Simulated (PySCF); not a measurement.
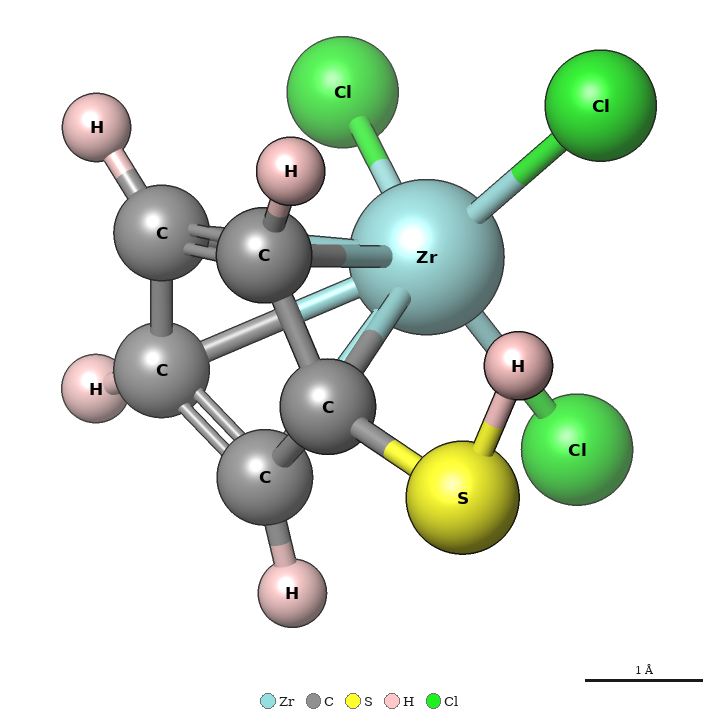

Depth is shown by fading: the farther an atom, the more it takes the colour of the background. The species is neutral and a spin singlet. Computed geometry: PBE0-D3(BJ)/def2-SVP optimisation. No frequency run is at hand to confirm it as a minimum. Masses are those of the most abundant isotopes; constants are for the rigid equilibrium geometry.

Classify the rotor and give the rotational constants (MHz).

Answer. An asymmetric top (C1): A = 760, B = 500, C = 476 MHz. Ray's parameter κ is −0.83, nearer the prolate limit.

The PBE0-D3(BJ)/def2-SVP geometry optimisation behind this (15 atoms in its input) took 9 min of wall time on one thread of Arm Neoverse V1, with a peak memory of 1.1 GiB. The host was shared with other jobs, which can slow a run.
